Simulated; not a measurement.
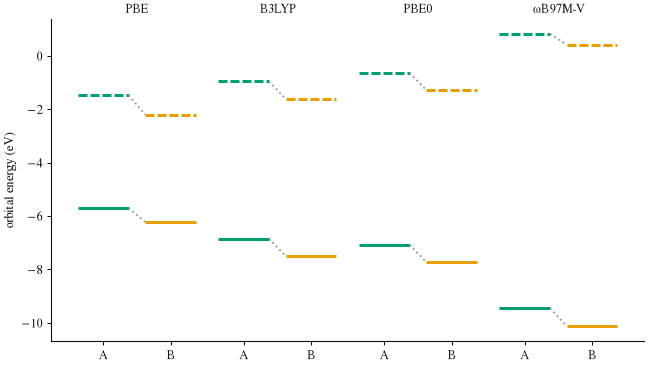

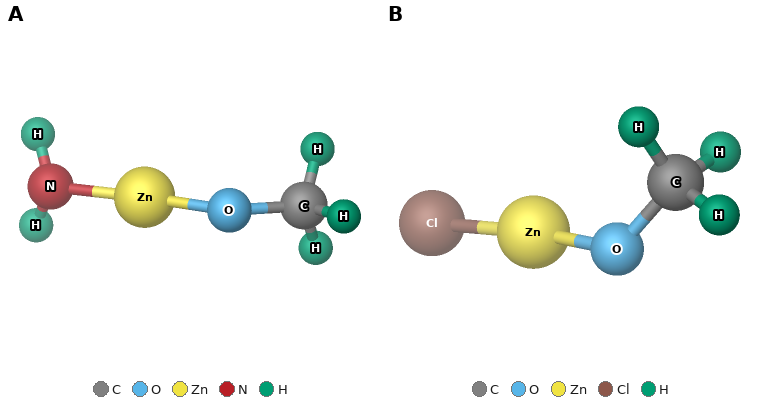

One change: A, CH₅NOZn (SMILES C[O][Zn][NH2]), becomes B, CH₃ClOZn (SMILES C[O][Zn][Cl]). NH₂ on Zn is replaced by Cl. HOMO (solid) and LUMO (dashed) computed in def2-TZVPP at PBE0-D4/def2-TZVP geometries, both minima by their frequencies, gas phase. Empty levels above zero depend strongly on the basis.

### What does the change do to HOMO and LUMO?

PBE: the HOMO falls by 0.53 eV, the LUMO falls by 0.73 eV, and the separation goes from 4.23 to 4.02 eV. B3LYP: the HOMO falls by 0.66 eV, the LUMO falls by 0.66 eV, and the separation goes from 5.89 to 5.89 eV. PBE0: the HOMO falls by 0.66 eV, the LUMO falls by 0.65 eV, and the separation goes from 6.44 to 6.44 eV. ωB97M-V: the HOMO falls by 0.69 eV, the LUMO falls by 0.41 eV, and the separation goes from 10.27 to 10.54 eV.

### Do the functionals agree on the effect?

They agree on the direction for both levels; the HOMO shift lies between −0.69 and −0.53 eV and the LUMO shift between −0.73 and −0.41 eV, while the separations themselves differ by up to 6.5 eV between functionals.

Note: one conformer of each flexible molecule.
